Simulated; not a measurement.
**The V2NOS MXene bilayer (AA) under a gate**

Wanted: Fermi level and gate voltage of the V2NOS MXene bilayer (AA) as it is charged.

Method: plane-wave DFT, PBE-D3(BJ), built-in PAW, in the first sound run; inputs show where later runs differ.

### Step 1. The structure

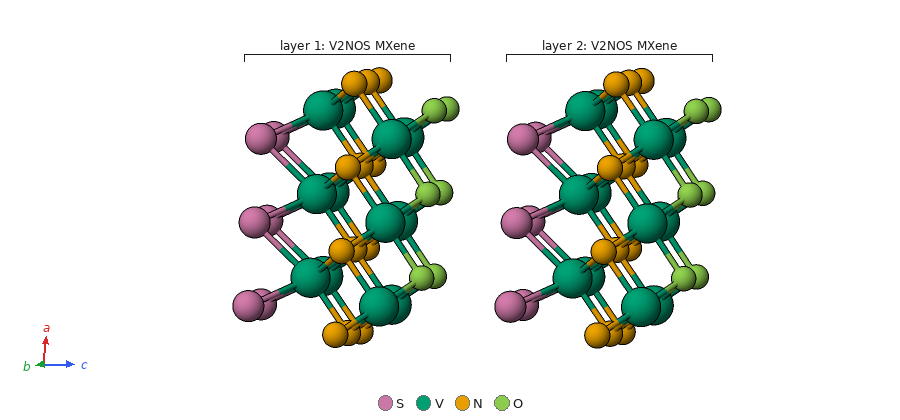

Start, viewed from the side, with the c axis across the page; sulfur pink, vanadium teal, nitrogen orange, oxygen green. 3×2×1 cells are drawn. Some periodic images of atoms are drawn too.

The cell holds 10 atoms: 2 S, 4 V, 2 N and 2 O. Cell: a = 2.941 Å, b = 2.941 Å, c = 57.611 Å, α = 90.0°, β = 90.0°, γ = 120.0°. Regions: layer 1: V2NOS MXene, 5 atoms (1 S, 2 V, 1 N and 1 O); layer 2: V2NOS MXene, 5 atoms (1 S, 2 V, 1 N and 1 O). Vacuum lies along c.

Structure file:

```cif
data_structure
_symmetry_space_group_name_H-M 'P 1'
_symmetry_Int_Tables_number 1
_cell_length_a 2.9407
_cell_length_b 2.9407
_cell_length_c 57.6110
_cell_angle_alpha 90.000
_cell_angle_beta 90.000
_cell_angle_gamma 120.000
_cell_volume 431.44
loop_
_atom_site_label
_atom_site_type_symbol
_atom_site_fract_x
_atom_site_fract_y
_atom_site_fract_z
_atom_site_occupancy
S1 S 0.33333 0.66667 0.38448 1
V2 V 0.66667 0.33333 0.41458 1
N3 N 0.00000 0.00000 0.43472 1
V4 V 0.33333 0.66667 0.45486 1
O5 O 0.66667 0.33333 0.47440 1
S6 S 0.33333 0.66667 0.52560 1
V7 V 0.66667 0.33333 0.55571 1
N8 N 0.00000 0.00000 0.57585 1
V9 V 0.33333 0.66667 0.59599 1
O10 O 0.66667 0.33333 0.61552 1
```

### Step 2. Relaxation

The starting cell is a guess, so the in-plane lattice and the atoms are relaxed first, with the slab cut off from its images along the normal.

Contents of input.yaml:

```yaml
crystal:
  lattice:
    - [2.940652, 0.0, 0.0]
    - [-1.470326, 2.5466793357, 0.0]
    - [0.0, 0.0, 57.610968129]
  atoms:
    - { symbol: S, position: [0.3333333333, 0.6666666667, 0.3844753997] }
    - { symbol: V, position: [0.6666666667, 0.3333333333, 0.4145793149], spin: 2.0 }
    - { symbol: "N", position: [0.0, 0.0, 0.434719628] }
    - { symbol: V, position: [0.3333333333, 0.6666666667, 0.454859941], spin: 2.0 }
    - { symbol: O, position: [0.6666666667, 0.3333333333, 0.4743972364] }
    - { symbol: S, position: [0.3333333333, 0.6666666667, 0.5256027636] }
    - { symbol: V, position: [0.6666666667, 0.3333333333, 0.5557066788], spin: 2.0 }
    - { symbol: "N", position: [0.0, 0.0, 0.5758469918] }
    - { symbol: V, position: [0.3333333333, 0.6666666667, 0.5959873049], spin: 2.0 }
    - { symbol: O, position: [0.6666666667, 0.3333333333, 0.6155246003] }
  periodic: [true, true, false]
magnetization:
  spin_polarized: true
kpoints:
  mp_grid: { grid: [12, 12, 1] }
hamiltonian:
  xc: pbe
  dispersion: d3bj
scf:
  occupations: { method: fermi_dirac, width: 0.05 }
  convergence: { dr2_threshold: 1.0e-09 }
relax:
  f_tol: 0.004
  max_steps: 90
  cell: {}
output:
  write_potential: true
  write_density: true
  volumetric_format: npy
```

Started as:

```console
> dft run input.yaml --threads 4 --pin off --max-ram 12288MiB --backend cpu --events-out ev --progress --plain --runs-dir out
```

Numbers of over 12 decimals in the logs are rounded to 6 here.

The log of the run:

```text
Warning: relax.cell: scf.convergence.dr2_threshold = 1e-9 eV is looser than the 1.84026081489e-10 eV advised for a relaxation that steers and ends on the stress (1e-10 eV for each atom of the cell: 10, times the square of relax.cell.stress_2d_tol = 0.05 N/m over 23.3 Å (the atoms' height at the walk's start and 5 Å past either face), 2.145e-2 GPa, over a crystal's default 0.05). What an SCF threshold leaves in a stress goes as its square root, and in the free energy as the threshold itself, and one threshold admits the most on a small cell: [figures from the program's tests cut] Set scf.convergence.dr2_threshold to 1.84026081489e-10 eV or tighter. [rest of the remark cut]
Engine: dft, aarch64-unknown-linux-gnu
Pseudopotentials: kind: paw
Pseudopotential: S, paw, valence charge 6, recommended cutoff 420 eV (normal), S.paw
Pseudopotential: V, paw, valence charge 13, recommended cutoff 420 eV (normal), V.paw
Pseudopotential: N, paw, valence charge 5, recommended cutoff 420 eV (normal), N.paw
Pseudopotential: O, paw, valence charge 6, recommended cutoff 420 eV (normal), O.paw
Functional definition: PBE
  parameter kappa = 0.804
  parameter beta = 0.066725
  exchange = pbe_x(kappa = kappa, mu = beta*pi^2/3)
  correlation = pbe_c(beta = beta)
Crystal: 10 atoms, lattice volume = 431.443 Å³
Basis set: ecut = 420 eV, 8305 PW (Γ), exchange–correlation on 40×40×800 points (8 copies of the dense FFT grid, shifted against one another)
Bands: 57, of which v1, the nominal top of the filled ones, is band 43 counted from 1 (42 counted from 0)
Symmetry: 6 space group operations
Space group: P3m1 (ITA 156), of the structure as read, at distance tolerance 7.6e-5 Å
Magnetic group: BNS 156.49 (UNI 1279), of the structure as read, at distance tolerance 7.6e-5 Å
k-points: 19 of 144 (time reversal used)
Non-local potential: S, projectors of the file, l = 0: 2, l = 1: 2, l = 2: 2
Non-local potential: V, projectors of the file, l = 0: 3, l = 1: 2, l = 2: 3, l = 3: 1
Non-local potential: N, projectors of the file, l = 0: 2, l = 1: 2, l = 2: 1
Non-local potential: O, projectors of the file, l = 0: 2, l = 1: 2, l = 2: 1
PAW form: soft (Blöchl's): semilocal exchange-correlation on the pseudo side does not see the compensation charge
PAW one-centre angular grid: S, 110 points (default); XC on 64 Gauss nodes
PAW one-centre angular grid: V, 590 points (default); XC on 64 Gauss nodes
PAW one-centre angular grid: N, 110 points (default); XC on 64 Gauss nodes
PAW one-centre angular grid: O, 110 points (default); XC on 64 Gauss nodes
Initial density: superposition of atomic densities (neutral atoms: chi_scale 0, normalization atom)
Starting moments: Σ|m| = 8 μB on 4 of 10 sites
Initial wavefunctions: pseudopotential atomic-orbital guess
Functional: x = pbe(κ = 0.804, μ = 0.219515), c = pbe(β = 0.066725)
SCF iter   1: F=—  HF=-15375.400577 eV  |F-HF|=—  |Δ(HF+E_count)|=         —  Δρ=5.52e-2 (↑5.52e-2 ↓3.73e-2)  dr2=4.87e1  dr2_m=1.88e0  M=4.398 μB ∫|m|=5.251 μB  β_m=0.30  ethr=3.10e-3  ⟨swp⟩=14.8  Hψ=14570  notcnv=0
Mixer restart at iter 1: flushing history
preconditioner: auto → LDOS  [metal: Δε(μ)=0.008 eV  Ē_g=9.938 eV  σ=0.050 eV  W_gap=0.04  n_scr=38 (ndim 8)  ℏωp=13.1 eV  f_vac=0.710  D(μ)=7.69/eV (n_scr^D=32)]
spin=Collinear: LDOS preconditioning applied to the charge; magnetization (m = ρ↑ − ρ↓) channel mixes plain (no charge-response kernel on spin).
SCF iter   2: F=—  HF=-15369.842601 eV  |F-HF|=—  |Δ(HF+E_count)|=    5.56e0  Δρ=3.73e-2 (↑3.73e-2 ↓2.36e-2)  dr2=1.98e1  dr2_m=1.08e0  M=3.980 μB ∫|m|=5.014 μB  β_m=0.56  ethr=3.10e-3  ⟨swp⟩=3.3  Hψ=4613  notcnv=0  defer=143
SCF iter   3: F=—  HF=-15366.723898 eV  |F-HF|=—  |Δ(HF+E_count)|=    3.12e0  Δρ=9.02e-3 (↑7.35e-3 ↓9.02e-3)  dr2=3.51e-1  dr2_m=1.97e-1  M=2.870 μB ∫|m|=4.119 μB  β_m=0.62  ethr=3.10e-3  ⟨swp⟩=3.9  Hψ=5533  notcnv=0  defer=137
SCF iter   4: F=—  HF=-15366.927952 eV  |F-HF|=—  |Δ(HF+E_count)|=   2.04e-1  Δρ=6.52e-3 (↑6.52e-3 ↓5.49e-3)  dr2=3.32e-2  dr2_m=1.36e-1  M=2.568 μB ∫|m|=3.597 μB  β_m=0.81  ethr=4.09e-4  ⟨swp⟩=4.3  Hψ=5538  notcnv=0  defer=91
SCF iter   5: F=—  HF=-15367.529402 eV  |F-HF|=—  |Δ(HF+E_count)|=         —  Δρ=1.54e-2 (↑1.54e-2 ↓1.38e-2)  dr2=9.64e-2  dr2_m=8.36e-1  M=0.783 μB ∫|m|=1.248 μB  β_m=1.00  ethr=3.86e-5  ⟨swp⟩=3.6  Hψ=5681  notcnv=0  defer=91  κ⁻¹=2.9e-3(r=3)
SCF iter   6: F=—  HF=-15367.327375 eV  |F-HF|=—  |Δ(HF+E_count)|=   2.02e-1  Δρ=2.84e-3 (↑2.84e-3 ↓2.69e-3)  dr2=1.29e-1  dr2_m=2.62e-3  M=0.550 μB ∫|m|=0.977 μB  β_m=0.81  ethr=5.81e-5  ⟨swp⟩=3.9  Hψ=5244  notcnv=0  defer=88
SCF iter   7: F=—  HF=-15367.310765 eV  |F-HF|=—  |Δ(HF+E_count)|=   1.66e-2  Δρ=7.85e-4 (↑7.85e-4 ↓7.37e-4)  dr2=7.92e-3  dr2_m=1.23e-3  M=0.509 μB ∫|m|=0.930 μB  β_m=0.74  ethr=5.81e-5  ⟨swp⟩=4.0  Hψ=5945  notcnv=0  defer=44
SCF iter   8: F=—  HF=-15367.309234 eV  |F-HF|=—  |Δ(HF+E_count)|=   1.53e-3  Δρ=3.97e-4 (↑3.73e-4 ↓3.97e-4)  dr2=1.39e-3  dr2_m=4.86e-4  M=0.497 μB ∫|m|=0.918 μB  β_m=0.87  ethr=9.21e-6  ⟨swp⟩=3.5  Hψ=5372  notcnv=0  defer=40
SCF iter   9: F=—  HF=-15367.309478 eV  |F-HF|=—  |Δ(HF+E_count)|=   2.44e-4  Δρ=3.59e-4 (↑2.44e-4 ↓3.59e-4)  dr2=9.21e-4  dr2_m=2.83e-4  M=0.471 μB ∫|m|=0.882 μB  β_m=0.91  ethr=1.62e-6  ⟨swp⟩=2.9  Hψ=3832  notcnv=0  defer=40
SCF iter  10: F=—  HF=-15367.309444 eV  |F-HF|=—  |Δ(HF+E_count)|=   3.48e-5  Δρ=2.14e-4 (↑2.14e-4 ↓2.06e-4)  dr2=1.29e-4  dr2_m=1.58e-4  M=0.451 μB ∫|m|=0.844 μB  β_m=0.95  ethr=1.07e-6  ⟨swp⟩=3.1  Hψ=3966  notcnv=0  defer=40
SCF iter  11: F=—  HF=-15367.309471 eV  |F-HF|=—  |Δ(HF+E_count)|=   2.79e-5  Δρ=1.54e-4 (↑1.54e-4 ↓1.34e-4)  dr2=1.49e-4  dr2_m=6.53e-5  M=0.436 μB ∫|m|=0.805 μB  β_m=0.98  ethr=1.50e-7  ⟨swp⟩=3.9  Hψ=5173  notcnv=0  defer=40
SCF iter  12: F=—  HF=-15367.309501 eV  |F-HF|=—  |Δ(HF+E_count)|=   2.97e-5  Δρ=9.57e-5 (↑9.57e-5 ↓8.34e-5)  dr2=1.13e-4  dr2_m=1.66e-5  M=0.415 μB ∫|m|=0.748 μB  β_m=0.80  ethr=1.50e-7  ⟨swp⟩=3.7  Hψ=5012  notcnv=0  defer=40
SCF iter  13: F=—  HF=-15367.309475 eV  |F-HF|=—  |Δ(HF+E_count)|=   2.56e-5  Δρ=3.92e-5 (↑3.92e-5 ↓3.50e-5)  dr2=3.83e-6  dr2_m=5.04e-6  M=0.405 μB ∫|m|=0.728 μB  β_m=0.90  ethr=1.31e-7  ⟨swp⟩=3.3  Hψ=4568  notcnv=0  defer=40
SCF iter  14: F=—  HF=-15367.309482 eV  |F-HF|=—  |Δ(HF+E_count)|=   7.08e-6  Δρ=3.28e-5 (↑3.17e-5 ↓3.28e-5)  dr2=2.14e-6  dr2_m=3.90e-6  M=0.401 μB ∫|m|=0.719 μB  β_m=0.95  ethr=4.45e-9  ⟨swp⟩=3.2  Hψ=5058  notcnv=0  defer=40
[...]
relax step   9: F+E_penalty+E_count = -15368.00045982 eV  Δ(F+E_penalty+E_count) = -2.004e-3 eV  max|allowed force component| = 2.477e-3 eV/Å  Δτ_max = 0.0000 Å  P = +0.055 N/m  Ω = 434.166 Å³  fix = [c, alpha, beta]  reactions: c +0.000 N/m  stress off target by 5.53e-2 N/m on what of the cell is left free  SCF on the basis re-selected at this cell (its energy is not comparable with the rows above)  (5 SCF iters)
relax step  10: F+E_penalty+E_count = -15368.00040840 eV  Δ(F+E_penalty+E_count) = +5.142e-5 eV  max|allowed force component| = 9.469e-4 eV/Å  Δτ_max = 0.0003 Å  P = +0.002 N/m  Ω = 434.244 Å³  energy of the carried Pulay correction = -5.424e-5 eV  fix = [c, alpha, beta]  reactions: c +0.000 N/m  (7 SCF iters, accepted)
iter 1 solved again at ethr=1.18e-7 eV; its pass at ethr=3.10e-3 eV (dr2=1.01e-4 eV) is discarded
SCF iter   1: F=—  HF=-15368.000548 eV  |F-HF|=—  |Δ(HF+E_count)|=         —  Δρ=7.88e-7 (↑7.88e-7 ↓7.42e-7)  dr2=1.01e-8  dr2_m=3.61e-10  M=-0.000 μB ∫|m|=0.000 μB  β_m=0.65  ethr=1.18e-7  ⟨swp⟩=7.3  Hψ=26308  notcnv=0
eigensolver tolerance schedule: the retry pair's looser diagonalisation over-reported the residual by 10077.99 of it (diagonalisation noise at 0.62 of the residual, at the tolerance the schedule requests for it); recorded, not acted on — ethr = c·dr2/N_el stays at c = 1.0e-1
spin=Collinear: LDOS preconditioning applied to the charge; magnetization (m = ρ↑ − ρ↓) channel mixes plain (no charge-response kernel on spin).
SCF iter   2: F=—  HF=-15368.000458 eV  |F-HF|=—  |Δ(HF+E_count)|=   9.03e-5  Δρ=7.09e-7 (↑7.09e-7 ↓7.05e-7)  dr2=1.12e-8  dr2_m=2.38e-10  M=-0.000 μB ∫|m|=0.000 μB  β_m=0.30  ethr=1.17e-11  ⟨swp⟩=6.9  Hψ=9838  notcnv=0
SCF iter   3: F=—  HF=-15368.000458 eV  |F-HF|=—  |Δ(HF+E_count)|=   2.34e-9  Δρ=4.31e-7 (↑4.31e-7 ↓4.11e-7)  dr2=2.34e-9  dr2_m=2.72e-10  M=-0.000 μB ∫|m|=0.000 μB  β_m=0.65  ethr=1.17e-11  ⟨swp⟩=2.3  Hψ=3155  notcnv=0
SCF iter   4: F=-15368.000458 eV  HF=-15368.000458 eV  |F-HF|=2.72e-9  |Δ(HF+E_count)|=  1.69e-10  Δρ=2.44e-7 (↑2.44e-7 ↓2.38e-7)  dr2=6.45e-10  dr2_m=2.94e-11  M=-0.000 μB ∫|m|=0.000 μB  ethr=1.16e-12  ⟨swp⟩=15.0  Hψ=19233  notcnv=0
the starting moments were not kept: the SCF closed with an absolute magnetisation of 1.2e-4 μB, where they sum to 8 μB in size (4 sites). That is at most 0.1 of that sum.
SCF 11 converged in 4 iterations: F = -15368.000458 eV  dr2 = 6.45e-10
relax step  11: F+E_penalty+E_count = -15368.00045751 eV  Δ(F+E_penalty+E_count) = -4.911e-5 eV  max|allowed force component| = 9.390e-4 eV/Å  Δτ_max = 0.0000 Å  P = +0.002 N/m  Ω = 434.244 Å³  fix = [c, alpha, beta]  reactions: c +0.000 N/m  stress off target by 2.20e-3 N/m on what of the cell is left free  SCF on the basis re-selected at this cell (its energy is not comparable with the rows above)  (4 SCF iters)
basis re-selected at this cell: Δ(F+E_penalty+E_count) = -4.911e-5 eV, ΔP = +0.001 N/m vs the last step (what re-selecting the basis moved, of the pressure what is left beyond the Pulay correction that the steps carried, after the strain that the cell walked since its last selection, with what the two solves' SCF thresholds leave and, on support functions, any second-order correction that the steps lacked; it is no m [...]
WARN: The output density's exchange-correlation potential varies sharply where the density is thin. Do not read a vacuum level from v_tot or v_xc, or from such a field of the output density. On a cell that repeats whose density bears no net charge and no dipole along the vacuum's axis use v_es (v_loc + v_h of the components); under efield.dipole_correction with no amplitude use v_es + v_field, which holds any externa [...]
SCF converged after 4 iterations
Magnetization: -0.0001 μB (43.0000 up, 43.0000 down)
Absolute magnetization: 0.0001 μB (∫|ρ↑−ρ↓|, with the PAW one-centre terms)
Spin contamination: 0.0000 ħ² per cell (⟨S²⟩ above its minimum at these occupations)
Per-site moments (μB) at R_I (Å): [(-2.3404108056017443e-6, 0.965127), (1.611089270072955e-5, 0.833154), (1.4311584877324218e-6, 0.833154), (-5.769549846396448e-5, 0.813182), (4.5035832629162273e-7, 0.813182), (-6.869307028496142e-7, 0.964079), (2.933983559809834e-6, 0.833865), (2.004354322548997e-7, 0.833865), (-1.2473512884243416e-5, 0.810253), (-4.134268672069287e-8, 0.810253)]
Free energy (F): -15368.000458 eV
Harris-Foulkes:  -15368.000458 eV  (|F-HF|=2.72e-9)
Internal energy: -15367.953685 eV  (E = F + TS)
E sigma→0 (E₀):  -15367.977071 eV
Entropy (-TS):   -0.046773 eV (-4.677 meV/atom)
Fermi energy:    -5.774554 eV
--- Per-component energies (eV) ---
  E_band       = -2329.684970
  E_kinetic    = 2180.228123
  E_local      = -867454.122119  (includes V_loc(G=0)·N_el)
  E_nonlocal   = 53.085061
  E_hartree    = 432488.766512
  E_xc         = -988.671477
  E_vxc        = -1184.341873  (∫ρ·V_xc dr)
  E_paw        = -6216.959993  (= ΣΔE_a)
  E_vpaw       = -902.072148  (= ΣTr[D̂ρ^β])
  E_aug_tail   = 0.006271  (compensation charges beyond the density's cutoff)
  E_ewald      = 424573.093870
  E_disp       = -3.379935  (pairwise vdW)
  E_smearing   = -0.046773  (= −TS)
  E_closure    = 0.000000  (closes the sum)
  Σ components = -15368.000458   (vs F -15368.000458, Δ=0.00e0)
--- Forces (eV/Å), atoms counted from 1 ---
  atom   1  S      0.00000000     0.00000000    -0.00014118
  atom   2  V     -0.00000000    -0.00000000     0.00011579
  atom   3  N      0.00000000     0.00000000    -0.00052016
  atom   4  V      0.00000000    -0.00000000     0.00093906
  atom   5  O      0.00000000    -0.00000000    -0.00038831
  atom   6  S      0.00000000     0.00000000     0.00015230
  atom   7  V     -0.00000000    -0.00000000    -0.00019861
  atom   8  N      0.00000000     0.00000000    -0.00040501
  atom   9  V      0.00000000     0.00000000     0.00045167
  atom  10  O      0.00000000    -0.00000000    -0.00000494
  max |Σ_I F_I| component: 6.21e-7 eV/Å
--- 2D stress c σ (N/m, compression-positive) ---
        0.002195       0.000000       0.000000
        0.000000       0.002195      -0.000000
        0.000000      -0.000000       0.000000
  P = ½ c Tr σ = 0.0022 N/m
--- Band table (eV; the first three rows and the last of 38) ---
  k-point 0 ↑: bands = [... 39 lower, -6.8545, -6.1914, -6.0775, -6.0775, -6.0518, -6.0355, -6.0355, -5.4371, ... 10 higher]
  k-point 1 ↑: bands = [... 39 lower, -7.0486, -6.5308, -6.4711, -5.8831, -5.8323, -5.7273, -5.6740, -5.3603, ... 10 higher]
  k-point 2 ↑: bands = [... 39 lower, -7.2455, -6.9434, -6.8528, -5.8346, -5.7973, -5.4880, -5.4106, -5.2678, ... 10 higher]
  k-point 18 ↓: bands = [... 39 lower, -9.0650, -6.0112, -5.9096, -5.8332, -5.7910, -5.3910, -5.3176, -4.8971, ... 10 higher]
  the weakly bound empty levels are not read free of the cell's end (no_gap_told)
--- Relaxed structure (9 steps of the walk, 8 accepted, 2 SCFs on fresh bases) ---
  F+E_penalty+E_count = -15368.00045751 eV   max|allowed force component| = 9.390e-4 eV/Å   (the final SCF, on the basis selected at the relaxed cell)
  cell:  # Å, volume = 434.2442 Å³
    - [2.950184, 0, 0]
    - [-1.475092, 2.554934, 0]
    - [0, 0, 57.610968129]
  atoms:
    - { symbol: S, position: [0.333333, 0.666667, 0.392965] }
    - { symbol: V, position: [0.666667, 0.333333, 0.420807] }
    - { symbol: N, position: [7.147803330243113e-18, 0, 0.439649] }
    - { symbol: V, position: [0.333333, 0.666667, 0.459006] }
    - { symbol: O, position: [0.666667, 0.333333, 0.476233] }
    - { symbol: S, position: [0.333333, 0.666667, 0.523820] }
    - { symbol: V, position: [0.666667, 0.333333, 0.551599] }
    - { symbol: N, position: [-7.759491848386801e-18, 0, 0.570496] }
    - { symbol: V, position: [0.333333, 0.666667, 0.590072] }
    - { symbol: O, position: [0.666667, 0.333333, 0.607054] }
```

It took 8.9 min on 4 threads of Arm Neoverse V1, shared host; peak memory 1.3 GiB; 35 min of CPU time.

The steps of the relaxation:

| step | energy less that of the first step (eV) | largest force component (eV/Å) | volume (Å³) |
| --- | --- | --- | --- |
| 1 | 0.0000 | 2.1915 | 431.44 |
| 2 | -0.5964 | 0.5358 | 439.33 |
| 3 | -0.6783 | 0.1201 | 433.96 |
| 4 | -0.6757 | 0.1923 | 433.10 |
| 5 | -0.6878 | 0.0439 | 434.17 |
| 6 | -0.6887 | 0.0186 | 434.17 |
| 7 | -0.6889 | 0.0025 | 434.21 |
| 8 | -0.6890 | 0.0026 | 434.17 |
| 9* | -0.6910 | 0.0025 | 434.17 |
| 10 | -0.6909 | 0.0009 | 434.24 |
| 11* | -0.6910 | 0.0009 | 434.24 |

Relaxation steps marked * repeat the geometry before them on a plane-wave basis chosen anew for their cell, so energy and pressure can jump there. Relaxation step 4 was tried and not accepted.

Forces are held to the 6 operations that the run works with; a distortion that breaks them can't arise in this run.

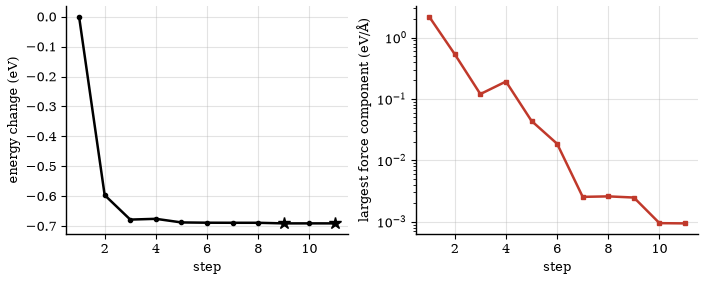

Energy and largest force along the relaxation. Stars mark steps on a basis chosen anew.

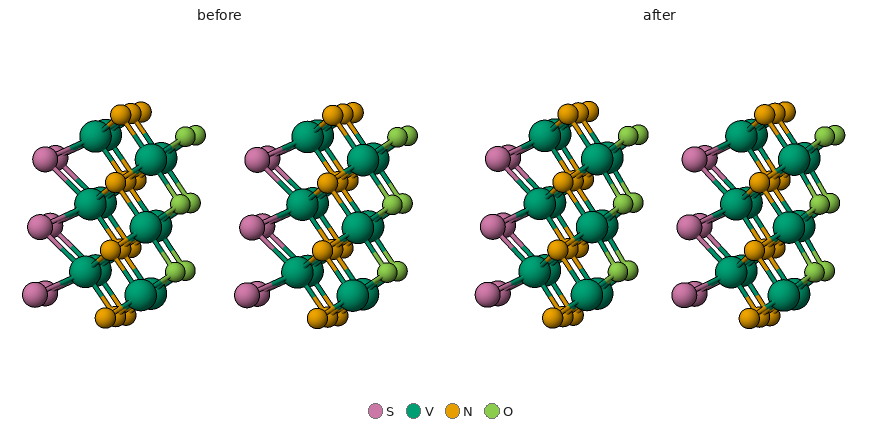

Before and after, at one scale.

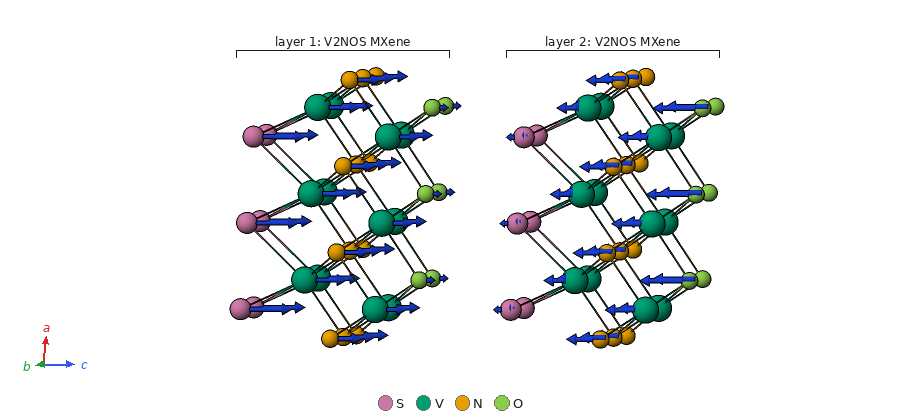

Displacements in the relaxation, exaggerated, measured against the changing cell; the longest in the cell stands for 0.49 Å. 3×2×1 cells are drawn. Some periodic images of atoms are drawn too.

| cell as run | before | after | change |
| --- | --- | --- | --- |
| a (Å) | 2.941 | 2.950 | +0.3 % |
| b (Å) | 2.941 | 2.950 | +0.3 % |

The atoms that moved most (Å, along periodic axes as changes of fractional coordinates times the final cell, across vacuum about the mean position):

| atom | dx | dy | dz | length |
| --- | --- | --- | --- | --- |
| S1 | 0.000 | 0.000 | 0.489 | 0.489 |
| O10 | 0.000 | 0.000 | -0.488 | 0.488 |
| V2 | 0.000 | 0.000 | 0.359 | 0.359 |
| V9 | 0.000 | 0.000 | -0.341 | 0.341 |
| N8 | 0.000 | 0.000 | -0.308 | 0.308 |
| N3 | 0.000 | 0.000 | 0.284 | 0.284 |
| V4 | 0.000 | 0.000 | 0.239 | 0.239 |
| V7 | 0.000 | 0.000 | -0.237 | 0.237 |

This step gave:

| Quantity | Value |
| --- | --- |
| energy at zero smearing | -15367.9771 eV |

The lattice constant a goes from 2.941 to 2.950 Å.

(Part 1 of 3 ends here.)

[Logs are printed without paths, hosts, clocks, repeated set-up lines and the standing remarks that a program may print on its own settings, such as how far it seeks lower states.]

[Hosts, paths, dates, database ids (printed as entryN), source tags and the programs' standing remarks are cut or masked in the printed files.]

[Maps of the electrostatic potential energy from the program leave out the sawtooth potential of an applied field or a dipole correction, so their vacuum need not be flat; planar profiles and work functions include it.]
